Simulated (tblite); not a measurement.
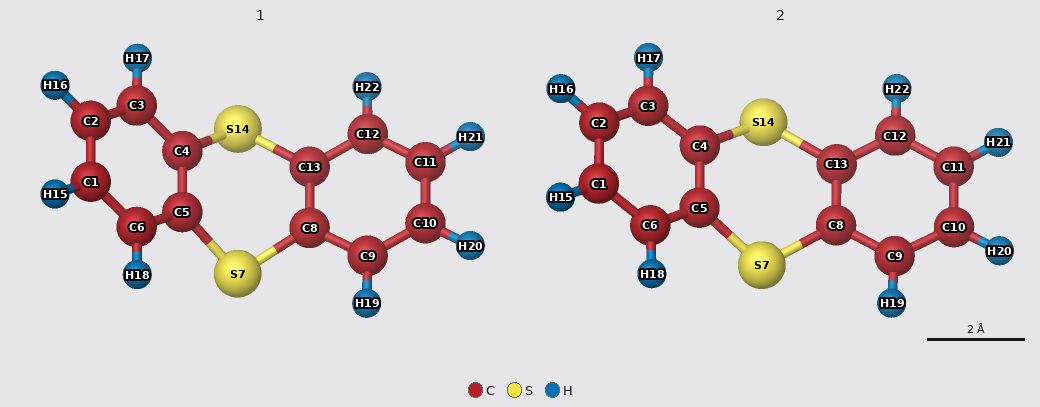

Two geometries of C12H8S2, drawn at one scale. One is the start of a relaxation, the other its converged end. A ball-and-stick model, seen at a tilt.

These are results of GFN2-xTB geometry optimisation, gas phase (tblite), not measurements. 

Question: Which of the two is the end point?

Answer: Structure 1 is the relaxed one. The energy falls by 27.5 kJ/mol in 67 geometry steps. The largest move after the best rigid fit is that of S7, 0.38 Å. Largest moves by element: S 0.38 Å, H 0.34 Å, C 0.25 Å. Among the contacts that change: C3–H17 1.099 → 1.079 Å, C4–C5 1.406 → 1.388 Å, C2–C3 1.367 → 1.382 Å, C11–C12 1.396 → 1.382 Å. Bond angles that change, for instance: C4–S14–C13 111.6° → 101.0°, C5–S7–C8 110.6° → 101.0°, C3–C4–S14 123.2° → 117.8°. Cost: 0.77 s on 2 threads of Intel(R) Xeon(R) 6975P-C, with other jobs on the host.
